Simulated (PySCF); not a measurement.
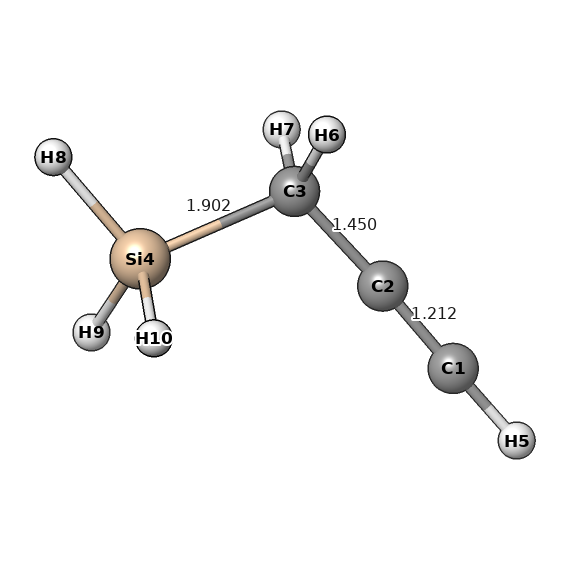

Bond lengths are marked in Å; every bond is drawn as one stick. The computed structure is the end point of a PBE0-D3(BJ)/def2-SVP optimisation. No frequency run is at hand to confirm it as a minimum.

> Which of the marked bonds are single, double, triple or aromatic?

C1–C2 triple; C2–C3 single; C3–Si4 single.

> Give the structure as SMILES.

C#CC[SiH3]

Timing: the PBE0-D3(BJ)/def2-SVP geometry optimisation behind this (10 atoms in its input) took 25 s on one thread of Arm Neoverse N1, with a peak memory of 0.38 GiB. The host was shared with other jobs, which can slow a run.
